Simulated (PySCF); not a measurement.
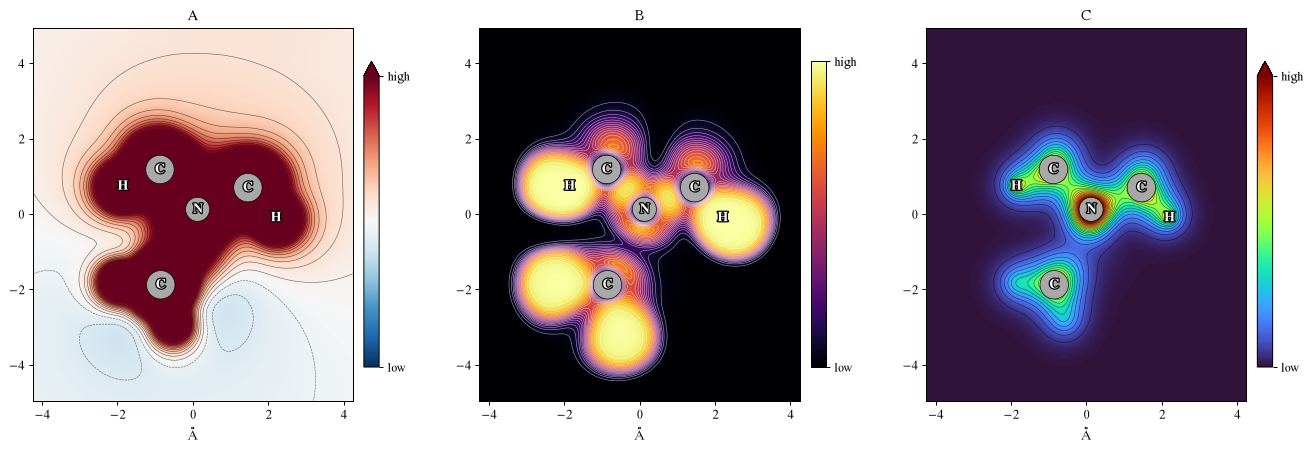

C$_{4}$H$_{12}$BN (SMILES C[N+]1(C)[BH2-]CC1): 3 fields on the plane of atoms C1, N2 and C3, with unlabelled colour scales. Grey discs cover the atomic cores.

Geometry: GFN2-xTB.

The calculation used PySCF 2.14.0, PBE0/pcSseg-1, SCF density, gas phase, non-relativistic.

### Match the panels to the quantities (electron density, electron localisation function and electrostatic potential).

Panel A: electrostatic potential (strongly positive close to the atoms, with negative regions outside electron-rich atoms). Panel B: electron localisation function. Panel C: electron density. From the grid: C–N (1.45 Å): ρ is about 1.9 e/Å³ halfway; the ELF peaks at about 0.95 between the atoms, as expected for localised, covalent bonding.

Cost: the PBE0/pcSseg-1 NMR shielding run behind this (18 atoms in its input) needed 44 s of wall time on one thread of Arm Neoverse N1, with a peak memory of 0.74 GiB. The host was shared, so the time is rough.
